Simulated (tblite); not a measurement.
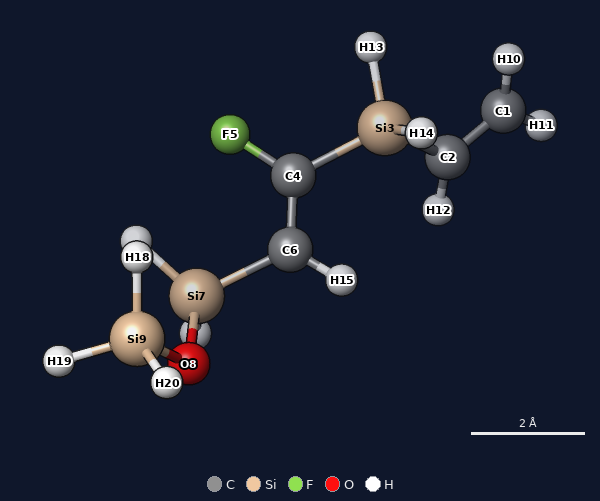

*The starting structure (ball-and-stick view, seen at a tilt; atoms are numbered from 1 in the order of the input).*

Bond lengths as drawn: C–C 1.34 Å, C–F 1.36 Å, C–H 1.07 to 1.09 Å, C–Si 1.84 to 1.88 Å, H–Si 1.44 to 1.49 Å and O–Si 1.70 Å.

# Run report: C4H11FOSi3, geometry relaxation (part 1 of 4)

The run: geometry relaxation of C4H11FOSi3. Method and program: GFN2-xTB geometry optimisation, gas phase (tblite 0.8.0).

It belongs to a series of runs on one base structure; here: H on Si replaced by vinyl.

### Log
```
step      E/eV     max force
  0    -766.35939    2.390
  1    -766.54200    1.616
  2    -766.67283    0.945
  3    -766.72664    0.764
  4    -766.80243    0.558
  5    -766.82309    0.503
  6    -766.86033    0.387
  7    -766.88390    0.337
  8    -766.90474    0.340
  9    -766.92475    0.383
 10    -766.94980    0.393
 11    -766.97892    0.422
 12    -767.00549    0.411
 13    -767.02306    0.263
 14    -767.03468    0.236
 15    -767.04562    0.270
 16    -767.05663    0.282
 17    -767.06616    0.256
 18    -767.07324    0.179
 19    -767.07904    0.189
 20    -767.08496    0.185
 21    -767.09135    0.238
 22    -767.09696    0.173
 23    -767.10092    0.150
 24    -767.10387    0.130
 25    -767.10715    0.157
 26    -767.11138    0.180
 27    -767.11603    0.164
 28    -767.12021    0.156
 29    -767.12335    0.100
 30    -767.12539    0.086
 31    -767.12689    0.080
 32    -767.12844    0.097
 33    -767.13010    0.101
 34    -767.13180    0.090
 35    -767.13336    0.073
 36    -767.13471    0.093
 37    -767.13602    0.079
 38    -767.13750    0.091
 39    -767.13921    0.107
 40    -767.14071    0.083
 41    -767.14164    0.064
 42    -767.14221    0.071
 43    -767.14265    0.048
 44    -767.14298    0.036
 45    -767.14326    0.030
 46    -767.14352    0.046
 47    -767.14382    0.046
 48    -767.14411    0.037
 49    -767.14437    0.037
 50    -767.14454    0.027
 51    -767.14466    0.022
 52    -767.14473    0.017
 53    -767.14480    0.017
 54    -767.14488    0.022
 55    -767.14495    0.020
 56    -767.14502    0.019
 57    -767.14508    0.019
 58    -767.14514    0.018
 59    -767.14522    0.019
 60    -767.14531    0.022
 61    -767.14541    0.022
 62    -767.14552    0.024
 63    -767.14563    0.022
 64    -767.14574    0.025
 65    -767.14586    0.022
 66    -767.14600    0.029
 67    -767.14616    0.038
 68    -767.14634    0.037
 69    -767.14652    0.034
 70    -767.14673    0.039
 71    -767.14697    0.037
 72    -767.14723    0.043
 73    -767.14756    0.054
 74    -767.14804    0.061
 75    -767.14873    0.070
 76    -767.14955    0.067
 77    -767.15033    0.060
 78    -767.15098    0.064
 79    -767.15164    0.065
 80    -767.15042    0.251
 81    -767.15290    0.066
 82    -767.15365    0.057
 83    -767.15328    0.276
 84    -767.15576    0.073
 85    -767.15671    0.055
 86    -767.15293    0.389
 87    -767.15821    0.052
 88    -767.15901    0.051
 89    -767.15956    0.243
 90    -767.16125    0.053
 91    -767.16185    0.051
 92    -767.16320    0.063
 93    -767.16363    0.073
 94    -767.16444    0.063
 95    -767.16636    0.077
 96    -767.16735    0.088
 97    -767.16868    0.095
 98    -767.16999    0.084
 99    -767.17148    0.115
100    -767.17222    0.089
101    -767.17316    0.117
102    -767.17396    0.098
103    -767.17501    0.051
104    -767.17696    0.066
105    -767.17797    0.154
106    -767.17926    0.098
107    -767.18010    0.086
108    -767.18152    0.104
109    -767.18210    0.076
110    -767.18280    0.080
111    -767.18346    0.075
112    -767.18421    0.116
113    -767.18516    0.060
114    -767.18621    0.063
115    -767.18697    0.081
116    -767.18766    0.086
117    -767.18849    0.059
118    -767.18939    0.060
119    -767.18918    0.130
120    -767.19030    0.054
121    -767.19063    0.039
122    -767.19123    0.046
123    -767.19182    0.063
124    -767.19271    0.082
125    -767.19361    0.063
126    -767.19451    0.049
127    -767.19478    0.028
128    -767.19492    0.029
129    -767.19510    0.029
130    -767.19537    0.039
131    -767.19568    0.040
132    -767.19599    0.041
133    -767.19626    0.039
134    -767.19663    0.038
135    -767.19704    0.046
136    -767.19738    0.040
137    -767.19768    0.045
138    -767.19796    0.043
139    -767.19822    0.044
140    -767.19844    0.037
141    -767.19864    0.031
142    -767.19883    0.034
143    -767.19903    0.046
144    -767.19918    0.029
145    -767.19930    0.024
146    -767.19941    0.024
147    -767.19951    0.025
148    -767.19960    0.027
149    -767.19966    0.018
150    -767.19973    0.026
151    -767.19982    0.028
152    -767.19996    0.034
153    -767.20012    0.032
154    -767.20028    0.034
155    -767.20043    0.025
156    -767.20059    0.025
157    -767.20075    0.027
158    -767.20089    0.022
159    -767.20101    0.021
160    -767.20112    0.021
161    -767.20124    0.020
162    -767.20138    0.024
163    -767.20153    0.024
164    -767.20164    0.025
165    -767.20171    0.019
166    -767.20177    0.019
167    -767.20183    0.017
168    -767.20187    0.016
169    -767.20190    0.014
170    -767.20192    0.009
```

### Trajectory as extended XYZ (Å, eV, eV/Å), 41 of the 171 frames kept, from step=0 to step=170
```
20
Properties=species:S:1:pos:R:3:forces:R:3 step=0 energy=-766.35939
C    -4.5461   -0.0357   -0.4608    0.6520   0.6360  -0.2600
C    -3.2531    0.2920   -0.5389   -0.3820  -0.4810   0.4490
Si   -2.0162   -0.8906    0.2438   -1.3690  -1.1230  -0.3890
C    -0.3338   -0.6846   -0.4748    0.5340   0.8130   0.1790
F     0.2215   -1.7033   -1.1846   -0.0990   0.2780   0.1610
C     0.3302    0.4537   -0.2560    0.4130  -0.7270  -0.1330
Si    2.0362    0.6240   -0.9806    0.6950   1.4550  -0.0660
O     3.0950    1.4088    0.0998    0.1030  -2.3810  -0.1830
Si    4.1774    0.3784    0.9135   -0.2310   0.9910   0.1240
H    -4.7961   -0.9620    0.0493   -0.3720   0.4530  -0.3100
H    -5.2991    0.6258   -0.8989    0.0570  -0.5890   0.3230
H    -2.9072    1.1928   -1.0119   -0.1560   0.2140  -0.1580
H    -2.4985   -2.2308   -0.1733    0.1430   0.0830   0.1250
H    -2.0494   -0.8600    1.6866    0.1410   0.1810   0.4610
H    -0.1394    1.2331    0.3247   -0.0350  -0.1550  -0.0630
H     2.5354   -0.6496   -1.4698    0.1460  -0.0340   0.1260
H     1.8471    1.5116   -2.1471    0.2800   0.0660   0.2150
H     3.6713   -1.0020    1.0670   -0.0420   0.3560   0.0520
H     5.4339    0.2857    0.1710   -0.1100   0.0920  -0.1850
H     4.4856    1.0233    2.2187   -0.3670  -0.1290  -0.4680
20
Properties=species:S:1:pos:R:3:forces:R:3 step=4 energy=-766.80243
C    -4.5303   -0.0103   -0.4679   -0.2120   0.0560  -0.0230
C    -3.2453    0.2914   -0.5201   -0.0110  -0.1420   0.0720
Si   -2.0647   -0.9547    0.2425    0.0550  -0.1600  -0.0400
C    -0.3370   -0.6503   -0.4478   -0.2050  -0.5190  -0.0130
F     0.2066   -1.6765   -1.1675   -0.1470   0.0290   0.0620
C     0.3780    0.4378   -0.2488    0.0570   0.3770   0.0720
Si    2.0610    0.6669   -1.0223   -0.1060   0.0660   0.0060
O     3.1074    1.2479    0.0920   -0.0050  -0.0630  -0.0830
Si    4.2054    0.3853    0.9314    0.0800   0.0350   0.0120
H    -4.8424   -0.9167    0.0173   -0.1790  -0.0780   0.0320
H    -5.3164    0.5931   -0.8820   -0.0940   0.1630  -0.0850
H    -2.9240    1.1946   -1.0145    0.0810   0.0700   0.0040
H    -2.5036   -2.2847   -0.1770    0.0390  -0.1130   0.0500
H    -2.0366   -0.8427    1.7063    0.0200   0.0240   0.0000
H    -0.1293    1.2076    0.3114    0.1500   0.1180   0.0800
H     2.5445   -0.6231   -1.4517    0.1560  -0.2450  -0.1890
H     1.8856    1.5569   -2.1508    0.2420   0.3920  -0.1030
H     3.6731   -0.9503    1.0784   -0.0740  -0.3440   0.2110
H     5.4186    0.3029    0.1507    0.2910   0.0730  -0.2450
H     4.4441    1.0357    2.1978   -0.1360   0.2610   0.1820
20
Properties=species:S:1:pos:R:3:forces:R:3 step=8 energy=-766.90474
C    -4.5564    0.0034   -0.4708   -0.0600  -0.0410  -0.0070
C    -3.2587    0.2750   -0.5096   -0.1530  -0.1080  -0.0350
Si   -2.0766   -0.9984    0.2463   -0.1530   0.1350   0.0050
C    -0.3449   -0.6616   -0.4188    0.0310   0.1230   0.0160
F     0.1782   -1.6765   -1.1592    0.0040  -0.0870  -0.0430
C     0.3740    0.4419   -0.2497   -0.0290  -0.0290  -0.1750
Si    2.0537    0.6720   -1.0628    0.1110  -0.0960  -0.0640
O     3.1170    1.1773    0.0763    0.0350   0.0170  -0.0440
Si    4.2430    0.3699    0.9427   -0.0900  -0.0540  -0.0470
H    -4.9000   -0.9037    0.0048   -0.0640   0.0570  -0.0330
H    -5.3393    0.6164   -0.8922    0.1230   0.1210  -0.0060
H    -2.9190    1.1869   -1.0011   -0.0010  -0.2420   0.1660
H    -2.5006   -2.3429   -0.1695    0.0750   0.0700   0.0960
H    -2.0281   -0.8329    1.7083   -0.0410  -0.0620  -0.0410
H    -0.0971    1.2247    0.3273    0.0920  -0.0110   0.0290
H     2.5690   -0.6362   -1.4808   -0.1220   0.1640  -0.1840
H     1.9575    1.6516   -2.1609    0.1700  -0.0560   0.2890
H     3.6733   -0.9762    1.1287    0.2620   0.1020   0.1370
H     5.4545    0.3279    0.1054   -0.1310   0.0260   0.1940
H     4.3955    1.0918    2.2131   -0.0590  -0.0270  -0.2560
20
Properties=species:S:1:pos:R:3:forces:R:3 step=13 energy=-767.02306
C    -4.6257    0.0097   -0.4817    0.0530   0.0070   0.0040
C    -3.3178    0.2050   -0.4991    0.1010   0.0210   0.0770
Si   -2.1085   -1.0170    0.2557    0.2200  -0.1210   0.0700
C    -0.3611   -0.6544   -0.4007   -0.0450   0.0410  -0.1980
F     0.1306   -1.6888   -1.1505   -0.0330   0.0560  -0.0190
C     0.3731    0.4494   -0.3053    0.0980  -0.1140   0.1220
Si    2.0686    0.6565   -1.1128   -0.0690   0.0540   0.0600
O     3.1348    1.0975    0.0360   -0.0830   0.0070   0.0490
Si    4.2533    0.3489    0.9392   -0.0370   0.1110   0.0460
H    -5.0203   -0.8796   -0.0204   -0.1970   0.0050  -0.0690
H    -5.3317    0.7030   -0.9106   -0.0430  -0.0150   0.0330
H    -2.9100    1.1043   -0.9348   -0.0470   0.1360  -0.1380
H    -2.4653   -2.3877   -0.1183    0.0290   0.0090   0.0280
H    -2.0400   -0.8450    1.7058   -0.0600  -0.0040   0.1670
H    -0.0133    1.2296    0.3394   -0.0330  -0.0260  -0.1580
H     2.5558   -0.6149   -1.6152   -0.0690  -0.1010  -0.2330
H     2.1182    1.7607   -2.0661   -0.0580   0.0160  -0.0160
H     3.7793   -0.9932    1.2519    0.0850  -0.1320   0.0220
H     5.4612    0.3646    0.1255    0.1270  -0.0700   0.0410
H     4.3135    1.1619    2.1396    0.0580   0.1220   0.1120
20
Properties=species:S:1:pos:R:3:forces:R:3 step=17 energy=-767.06616
C    -4.6355    0.0119   -0.4829   -0.0090   0.0050   0.0310
C    -3.3207    0.1866   -0.4806   -0.0670   0.0350  -0.0080
Si   -2.0904   -1.0322    0.2795   -0.2170   0.1350   0.0200
C    -0.3752   -0.6422   -0.4332    0.0470  -0.1110   0.0920
F     0.1106   -1.6879   -1.1618    0.0130  -0.0810  -0.1750
C     0.3950    0.4302   -0.3047   -0.0770   0.0370  -0.0760
Si    2.0716    0.6497   -1.1296    0.0940  -0.0700  -0.0920
O     3.1243    1.0674    0.0366    0.0220  -0.1020   0.0830
Si    4.2537    0.3563    0.9527    0.1100  -0.0440   0.1060
H    -5.1001   -0.8624   -0.0489    0.1060   0.0410  -0.0260
H    -5.3288    0.7267   -0.9071    0.1100  -0.0170  -0.0050
H    -2.9225    1.0913   -0.9347   -0.0460  -0.0850   0.0460
H    -2.4443   -2.4037   -0.0929    0.0510  -0.0030   0.0330
H    -2.0571   -0.8529    1.7380    0.0260  -0.0170  -0.0090
H     0.0060    1.2264    0.3097   -0.0660   0.0780   0.0120
H     2.5253   -0.6108   -1.7146   -0.0690   0.0850  -0.0800
H     2.1578    1.7958   -2.0300   -0.1240   0.0030  -0.0490
H     3.8465   -1.0110    1.2979    0.0540   0.0830  -0.0260
H     5.4802    0.3611    0.1542    0.0020  -0.0260   0.0700
H     4.2984    1.2103    2.1300    0.0390   0.0540   0.0530
20
Properties=species:S:1:pos:R:3:forces:R:3 step=21 energy=-767.09135
C    -4.6489    0.0166   -0.4797   -0.0300   0.0160  -0.0290
C    -3.3357    0.1776   -0.4677    0.0290  -0.0110   0.0040
Si   -2.1063   -1.0257    0.2963    0.2150  -0.0980  -0.0290
C    -0.3768   -0.6566   -0.4355   -0.0160   0.0260  -0.0130
F     0.0924   -1.6949   -1.1994   -0.0900   0.0910   0.0700
C     0.3920    0.4231   -0.3261   -0.0410  -0.0140  -0.0710
Si    2.0837    0.6412   -1.1494   -0.1360   0.0590   0.0850
O     3.1222    1.0133    0.0502   -0.0100  -0.1500  -0.0540
Si    4.2746    0.3597    0.9842   -0.0070   0.0630   0.0030
H    -5.1350   -0.8501   -0.0681    0.0440  -0.0830   0.0860
H    -5.3102    0.7482   -0.9117   -0.0800   0.0730  -0.0750
H    -2.9365    1.0722   -0.9263    0.0550   0.1020  -0.0030
H    -2.4187   -2.4120   -0.0653   -0.0120   0.0260   0.0290
H    -2.0631   -0.8608    1.7573    0.0220   0.0250  -0.0420
H     0.0090    1.2315    0.2868   -0.0010  -0.1160  -0.0570
H     2.4929   -0.5944   -1.8061    0.0210   0.0340  -0.0310
H     2.1594    1.8209   -2.0135   -0.0790  -0.0360   0.0130
H     3.9049   -1.0097    1.3292   -0.0060  -0.0370   0.0710
H     5.4985    0.3550    0.1890    0.0820   0.0290   0.0230
H     4.2964    1.2556    2.1334    0.0390  -0.0010   0.0210
20
Properties=species:S:1:pos:R:3:forces:R:3 step=26 energy=-767.11138
C    -4.6554    0.0239   -0.4846    0.0520  -0.0150   0.0110
C    -3.3382    0.1742   -0.4601    0.0060   0.0350  -0.0180
Si   -2.0946   -1.0326    0.3016   -0.1610   0.0810  -0.0010
C    -0.3863   -0.6596   -0.4472   -0.0780  -0.0510  -0.0740
F     0.0577   -1.6941   -1.2208    0.0340  -0.0630  -0.0390
C     0.3797    0.4189   -0.3565   -0.0330   0.0260   0.0530
Si    2.0660    0.6390   -1.1625    0.0500  -0.0410  -0.0460
O     3.1173    0.9210    0.0458    0.0450   0.0180   0.0130
Si    4.2961    0.3653    1.0084    0.0230  -0.1070  -0.0070
H    -5.1414   -0.8453   -0.0658    0.0470   0.0640  -0.0230
H    -5.3105    0.7645   -0.9271    0.0480  -0.1090   0.0480
H    -2.9344    1.0756   -0.9119    0.0320  -0.0230   0.0310
H    -2.4042   -2.4212   -0.0376   -0.0280  -0.0270  -0.0060
H    -2.0549   -0.8558    1.7600    0.0430   0.0340  -0.0130
H     0.0005    1.2158    0.2640   -0.0490   0.0560   0.0530
H     2.4721   -0.5608   -1.8811    0.0120  -0.0300  -0.0330
H     2.1317    1.8357   -1.9973   -0.0310   0.0700   0.0130
H     3.9505   -1.0110    1.3815    0.0470   0.0860   0.0710
H     5.5372    0.3651    0.2263   -0.0510   0.0580   0.0710
H     4.3058    1.2921    2.1424   -0.0060  -0.0620  -0.1030
20
Properties=species:S:1:pos:R:3:forces:R:3 step=30 energy=-767.12539
C    -4.6536    0.0279   -0.4895   -0.0120   0.0080   0.0330
C    -3.3387    0.1739   -0.4565    0.0190   0.0460   0.0250
Si   -2.1093   -1.0336    0.3038    0.0520  -0.0480   0.0120
C    -0.4133   -0.6598   -0.4786    0.0180  -0.0330   0.0470
F     0.0287   -1.7061   -1.2411    0.0220   0.0540  -0.0390
C     0.3623    0.4134   -0.3756   -0.0010  -0.0530   0.0150
Si    2.0566    0.6301   -1.1828   -0.0090   0.0050   0.0460
O     3.1213    0.8347    0.0316    0.0290   0.0080  -0.0220
Si    4.3110    0.3526    1.0198   -0.0080   0.0200  -0.0030
H    -5.1467   -0.8302   -0.0662    0.0150  -0.0840   0.0000
H    -5.3064    0.7630   -0.9335   -0.0210   0.0310  -0.0200
H    -2.9196    1.0742   -0.8887    0.0180   0.0540  -0.0650
H    -2.3992   -2.4343   -0.0100   -0.0600   0.0160  -0.0050
H    -2.0377   -0.8411    1.7580    0.0270   0.0370   0.0060
H    -0.0122    1.2092    0.2557   -0.0180  -0.0320  -0.0460
H     2.4569   -0.5337   -1.9622   -0.0140  -0.0300  -0.0140
H     2.1136    1.8680   -1.9633   -0.0060   0.0200   0.0480
H     4.0076   -1.0051    1.4630    0.0090  -0.0340   0.0400
H     5.5677    0.3935    0.2738   -0.0080   0.0050  -0.0330
H     4.3058    1.3141    2.1198   -0.0510   0.0100  -0.0240
20
Properties=species:S:1:pos:R:3:forces:R:3 step=34 energy=-767.13180
C    -4.6460    0.0306   -0.4832    0.0300  -0.0010  -0.0290
C    -3.3306    0.1912   -0.4518   -0.0110  -0.0320  -0.0140
Si   -2.1093   -1.0358    0.3049   -0.0250   0.0670  -0.0140
C    -0.4175   -0.6715   -0.4822    0.0500  -0.0120  -0.0200
F     0.0291   -1.7015   -1.2608    0.0020  -0.0530  -0.0200
C     0.3557    0.4016   -0.3733    0.0370   0.0220  -0.0080
Si    2.0498    0.6253   -1.1797    0.0010  -0.0200  -0.0480
O     3.1303    0.8131    0.0222   -0.0030  -0.0040  -0.0200
Si    4.3154    0.3468    1.0221   -0.0020  -0.0130   0.0080
H    -5.1266   -0.8420   -0.0651    0.0610   0.0610  -0.0240
H    -5.3080    0.7562   -0.9357    0.0220  -0.0310   0.0420
H    -2.9108    1.0896   -0.8976   -0.0550  -0.0560   0.0360
H    -2.4199   -2.4328   -0.0063   -0.0550   0.0280   0.0090
H    -2.0201   -0.8234    1.7562    0.0150   0.0030  -0.0050
H    -0.0305    1.2000    0.2451    0.0040  -0.0150   0.0240
H     2.4494   -0.5310   -1.9797   -0.0410   0.0450   0.0350
H     2.0908    1.8774   -1.9438    0.0090  -0.0230   0.0680
H     4.0222   -1.0060    1.4956    0.0180   0.0090  -0.0130
H     5.5741    0.4049    0.2811   -0.0070  -0.0270  -0.0360
H     4.2973    1.3182    2.1095   -0.0510   0.0520   0.0270
```

Cost: the GFN2-xTB geometry optimisation behind this (20 atoms in its input) took 1.8 s of wall time on one thread of Arm Neoverse V1, with a peak memory of 0.18 GiB. The host was shared with other jobs.
